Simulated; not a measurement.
# Calculations on CH₅OS

**1. Relaxation**

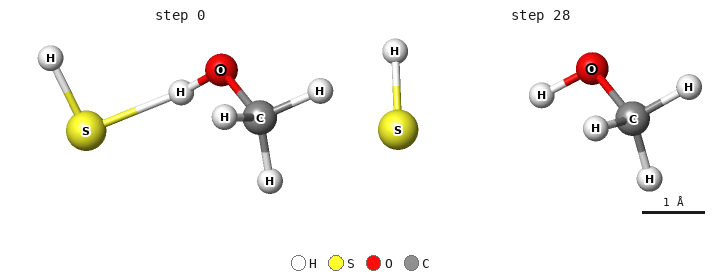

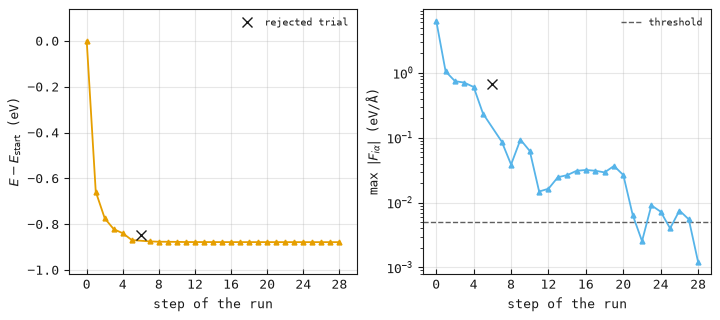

First and last geometry of a relaxation of CH5OS (multiplicity 2) (started from a transition state, displaced along its imaginary mode), with the history of the run. Style: ball-and-stick. Shown at a tilt.

Computed with UKS PBE0-D4/def2-TZVP.

Input file:
```yaml
crystal:
  periodic: [false, false, false]
  atoms:
    - {symbol: H, position_ang: [0.454077, -0.576186, -0.623493]}
    - {symbol: S, position_ang: [1.909873, 0.091274, -1.168237]}
    - {symbol: O, position_ang: [-0.180297, -0.776281, -0.049796]}
    - {symbol: C, position_ang: [-1.015896, 0.277224, 0.435724]}
    - {symbol: H, position_ang: [2.628359, -0.661954, -0.318546]}
    - {symbol: H, position_ang: [-1.303281, 0.961679, -0.367582]}
    - {symbol: H, position_ang: [-0.549863, 0.840413, 1.251538]}
    - {symbol: H, position_ang: [-1.942972, -0.156073, 0.840390]}
basis:
  gaussian: {orbitals: def2-TZVP}
magnetization: {spin_polarized: true, initial_magnetization: 1}
hamiltonian: {xc: pbe0, dispersion: d4}
relax: {f_tol: 0.005, max_steps: 200}
```

> Read the history and describe the run.

It converged. After 27 accepted moves (28 points after the start) the energy has fallen by 0.878 eV. Largest force component: 6.4 eV/Å at the start, 0.0012 eV/Å at the end. The line search rejected the trial step at point 6 of the run, counted from 0. The forces were under the threshold at step 22 (counted from 0), but the run went on from there. The atom that moves furthest after the best rigid fit is S2 (0.78 Å). Largest moves by element: S 0.78 Å, H 0.72 Å, O 0.22 Å, C 0.22 Å. Some distances before and after: S2–O3 2.524 → 3.410 Å, H1–S2 1.692 → 2.467 Å, H1–O3 0.878 → 0.965 Å, O3–C4 1.430 → 1.406 Å. Bonds break: H1–S2 (1.69 → 2.47 Å). Bond angles that change, for instance: H1–O3–C4 118.4° → 108.4°. Among other motions, groups turn about O3–C4 by about 20°. The run took of the order of 5 core-minutes on a shared host.

| step | E − E(0), eV | largest force component, eV/Å | note |
| --- | --- | --- | --- |
| 0 | 0.0000 | 6.3530 |  |
| 1 | -0.6581 | 1.0550 |  |
| 2 | -0.7748 | 0.7465 |  |
| 3 | -0.8220 | 0.7081 |  |
| 4 | -0.8396 | 0.6063 |  |
| 5 | -0.8695 | 0.2354 |  |
| 6 | -0.8490 | 0.6669 | rejected |
| 7 | -0.8752 | 0.0872 |  |
| 8 | -0.8766 | 0.0386 |  |
| 9 | -0.8769 | 0.0936 |  |
| 10 | -0.8773 | 0.0625 |  |
| 11 | -0.8780 | 0.0148 |  |
| 12 | -0.8781 | 0.0164 |  |
| 13 | -0.8781 | 0.0246 |  |
| 14 | -0.8782 | 0.0265 |  |
| 15 | -0.8782 | 0.0309 |  |
| 16 | -0.8783 | 0.0319 |  |
| 17 | -0.8783 | 0.0310 |  |
| 18 | -0.8783 | 0.0292 |  |
| 19 | -0.8783 | 0.0368 |  |
| 20 | -0.8784 | 0.0266 |  |
| 21 | -0.8784 | 0.0065 |  |
| 22 | -0.8784 | 0.0025 |  |
| 23 | -0.8784 | 0.0091 |  |
| 24 | -0.8784 | 0.0072 |  |
| 25 | -0.8784 | 0.0040 |  |
| 26 | -0.8784 | 0.0075 |  |
| 27 | -0.8784 | 0.0055 |  |
| 28 | -0.8784 | 0.0012 |  |

**2. Relaxation**

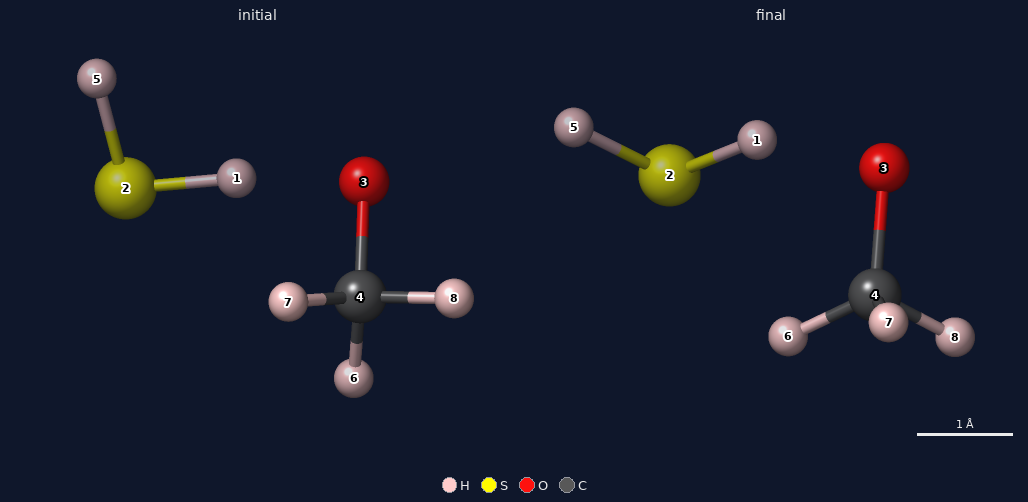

The structure of CH₅OS (multiplicity 2) (started from a transition state, displaced along its imaginary mode) before (left) and after (right) a relaxation, at one scale.

A ball-and-stick model, seen from a free direction.

Method: UKS PBE0-D4/def2-TZVP.

Input file:
```yaml
crystal:
  periodic: [false, false, false]
  atoms:
    - {symbol: H, position_ang: [0.924927, -0.514131, -0.990167]}
    - {symbol: S, position_ang: [1.943560, 0.084345, -1.200158]}
    - {symbol: O, position_ang: [-0.485531, -0.882920, 0.203370]}
    - {symbol: C, position_ang: [-1.087262, 0.283176, 0.487742]}
    - {symbol: H, position_ang: [2.632660, -0.656688, -0.321180]}
    - {symbol: H, position_ang: [-1.305021, 0.931676, -0.374215]}
    - {symbol: H, position_ang: [-0.578182, 0.834735, 1.289485]}
    - {symbol: H, position_ang: [-2.045150, -0.080096, 0.905121]}
basis:
  gaussian: {orbitals: def2-TZVP}
magnetization: {spin_polarized: true, initial_magnetization: 1}
hamiltonian: {xc: pbe0, dispersion: d4}
relax: {f_tol: 0.005, max_steps: 200}
```

Question: What changed between the two?

Answer: The energy falls by 45.8 kJ/mol in 25 accepted moves (30 points after the start). Largest force component: 5 eV/Å at the start, 0.0027 eV/Å at the end. The line search rejected the trial steps at points 9, 17, 19, 22, 26 of the run, counted from 0. H6 moves most after the best rigid fit: 1.04 Å. By element the largest moves are H 1.04 Å, S 0.62 Å, O 0.59 Å, C 0.19 Å. Among the contacts that change: H1–S2 1.200 → 1.348 Å, O3–C4 1.343 → 1.357 Å. Among the angles between lasting bonds that change: O3–C4–H8 100.5° → 105.2°, O3–C4–H6 115.8° → 113.1°, H6–C4–H8 108.5° → 105.9°. The run took about 6 core-minutes on a shared host.

**3. Reaction**

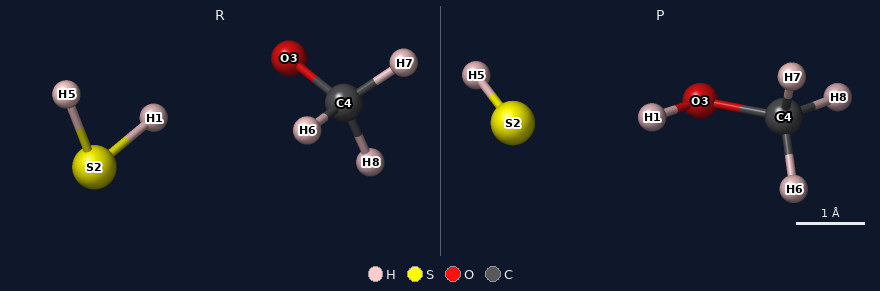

Reactant (R) and product (P) of one elementary step of CH5OS (multiplicity 2). Style: ball-and-stick. Shown at a tilt.

Stationary points at PBE0-D4/def2-TZVP, single-point energies with CCSD(T)/CBS (def2-TZVPP where no basis is named). The energies are electronic, without zero-point or thermal terms, and both ends are the minima reached downhill from the saddle, with any fragments still in contact. CCSD(T)/CBS stands for a frozen-core estimate: MP2 correlation extrapolated from def2-TZVPP and def2-QZVPP, CCSD(T) minus MP2 from the smaller set.

R:
```xyz
8

H     1.0250   -0.8830   -0.7523
S     1.8106   -0.3050   -1.6821
O    -0.5640   -0.9207    0.8063
C    -1.1175    0.3103    0.6696
H     2.8048   -0.1055   -0.8044
H    -0.4467    1.0340    0.1848
H    -1.5433    0.6992    1.6049
H    -1.9690    0.1707   -0.0268
```

P:
```xyz
8

H     0.4042   -0.3712   -0.3543
S     2.6694    0.2413   -1.1148
O    -0.3618   -0.7599    0.0851
C    -1.2273    0.2795    0.4687
H     2.9576   -1.0442   -0.8361
H    -1.6072    0.8473   -0.3906
H    -0.7550    0.9829    1.1669
H    -2.0799   -0.1755    0.9751
```

What is the transition state like, and how high is the barrier?

Counted by bonded pieces, R holds CH₃O + H₂S and P holds CH₄O + SH. From R over the saddle to P, a bond forms: H1–O3 (2.23 → 1.38 → 0.96 Å). A bond breaks: H1–S2 (1.35 → 1.44 → 2.47 Å). The saddle has one imaginary mode, 853i cm⁻¹. With CCSD(T)/CBS the barrier is 6.9 kcal/mol from R and 24.6 kcal/mol from P, and P lies 17.7 kcal/mol below R. By Pauling bond orders of the changing bonds the saddle lies closer to R, the higher end, as Hammond's postulate suggests.

Saddle geometry:

```xyz
8

H     0.6895   -0.5452   -0.8068
S     1.9267    0.0878   -1.1842
O    -0.3329   -0.8296    0.0768
C    -1.0516    0.2802    0.4617
H     2.6305   -0.6593   -0.3199
H    -1.3042    0.9467   -0.3709
H    -0.5640    0.8376    1.2705
H    -1.9941   -0.1181    0.8728
```

The saddle point in the same view, with dashed sticks for the bonds that form or break:

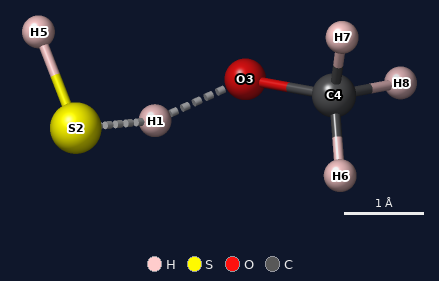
